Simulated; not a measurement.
## Al2SSe monolayer: dipole of the cell against applied field, fitted and tested on a withheld row

System: Al2SSe monolayer, 1 Se, 2 Al and 1 S in the cell. Cell as run: a = 3.640, b = 3.640, c = 22.818 Å, angles 90.0, 90.0, 120.0°, 4 atoms. From the study “Al2SSe monolayer in a perpendicular field”.

Method: plane-wave DFT, PBE-D3(BJ), built-in PAW; response to a field along the normal, atoms held. The program's warnings: xc potential rough in thin density. Semilocal functionals give gaps that are too small, and excitons are not included. The field series itself is without spin-orbit coupling.

The table, with one value held back:

```
applied field (V/Å)  dipole of the cell (e·Å)
              -0.25                   -0.1078
              -0.03                   -0.0168
                  0                   -0.0044
               0.03                    0.0080
               0.15                         ?
               0.25                    0.0990
```

**Question.** Fit the rows given and predict the dipole of the cell at applied field = 0.15 V/Å.

**Law.** In a weak field the induced dipole is proportional to the field, so the points should lie on a straight line whose intercept is the permanent dipole. In symbols, p = c0 + c1 F, with dipole of the cell in e·Å.

**Fit.** Least squares on 5 rows: the means are 0 for F and -0.0044 for the value; the sums about the means are Sxx = 0.1268 and Sxy = 0.052444. So c1 = Sxy/Sxx = 0.413596 and c0 = -0.0044 − c1 × 0 = -0.0044.

```
applied field (V/Å)  computed       fit  computed − fit
              -0.25   -0.1078  -0.10780         0.00000
              -0.03   -0.0168  -0.01681         0.00001
                  0   -0.0044  -0.00440         0.00000
               0.03    0.0080   0.00801        -0.00001
               0.25    0.0990   0.09900         0.00000
```

The slope, 0.414 e Å²/V, is the response of the cell; times 14.40 eV Å it is a polarisability volume α of 5.96 Å³. Over the cell's area of 11.47 Å², 4πα/A = 6.52 Å, which in a slab model is d (1 − 1/ε).

**Prediction.** At applied field = 0.15 V/Å the law predicts 0.05764 e·Å. The computed value is 0.0576 e·Å, within one unit of its last digit of the prediction. The row lies between fitted rows, so this is an interpolation. The miss is of the size of the rounding of the printed values.

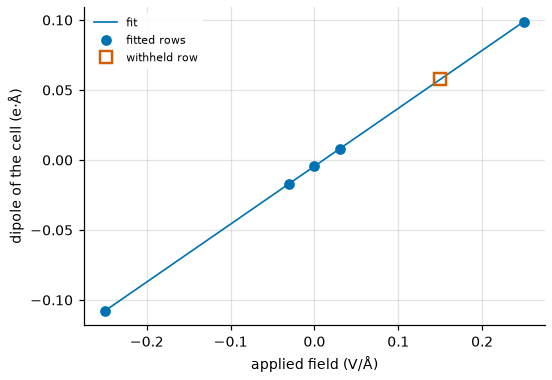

The rows, the fitted law and the withheld row.

Wall times in the study that this comes from, which may hold more runs than are used here (PBE-D3(BJ), Al2SeS, 4 atoms, k-mesh 18×18×1, cutoff 420 eV), all on 4 threads of Intel Xeon Platinum 8375C at 2.90GHz (Ice Lake), shared host:

| run | runs | wall time |
| --- | --- | --- |
| SCF, bands and DOS | 2 | 20 s each |
| SCF and bands | 4 | 6.3 to 7 s each |

[Logs are printed without paths, hosts, clocks, repeated set-up lines and the standing remarks that a program may print on its own settings, such as how far it seeks lower states.]

[Hosts, paths, dates, database ids (printed as entryN), source tags and the programs' standing remarks are cut or masked in the printed files.]

[Maps of the electrostatic potential energy from the program leave out the sawtooth potential of an applied field or a dipole correction, so their vacuum need not be flat; planar profiles and work functions include it.]
